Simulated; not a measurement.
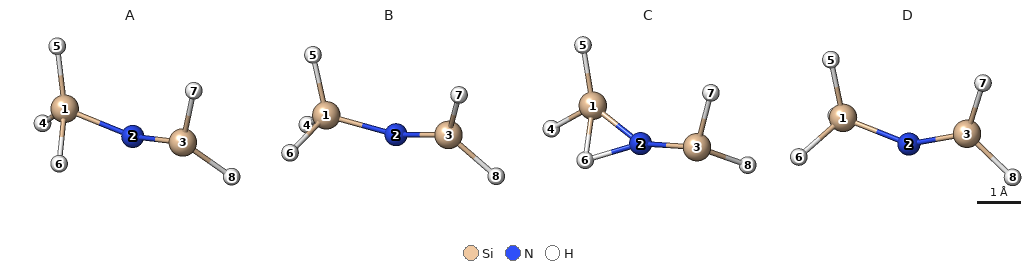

4 geometries from one relaxation of Si2NH5, in shuffled order. The picture is a ball-and-stick view, seen at a tilt.

Level of theory: RKS PBE-D4/def2-SVP. (force threshold 0.03 eV/Å; at most 250 steps)

Q: Put them in the order of the run, from the start to the converged end.

A: C, A, B, D. They are steps 0, 3, 7, 15, at +92.4 kcal/mol, +35.1 kcal/mol, +1.24 kcal/mol relative to the last. The atom that moves furthest after the best rigid fit is H6 (1.09 Å). Largest moves by element: H 1.09 Å, Si 0.54 Å, N 0.24 Å. Among the contacts that change: N2–H6 1.375 → 2.641 Å, Si1–N2 1.574 → 1.729 Å, N2–Si3 1.700 → 1.605 Å, Si1–H6 1.420 → 1.508 Å. Bond angles that change, for instance: N2–Si1–H6 54.4° → 109.2°, H5–Si1–H6 142.3° → 107.5°, H4–Si1–H6 80.3° → 108.0°. The energy falls by 92.4 kcal/mol in 13 accepted moves (15 points after the start). Largest force component: 5.1 eV/Å at the start, 0.024 eV/Å at the end. The line search rejected the trial steps at points 9, 14 of the run, counted from 0. The forces were under the threshold at step 10 (counted from 0), but the run went on from there.

The run behind this (8 atoms in its input) needed 15 s of wall time on 2 threads of Arm Neoverse V2. Launch command: `dft run in.yaml --threads 2 --pin off --events-out ev --progress --plain --max-ram 4352MiB`. The host was shared, and the program was a development build.
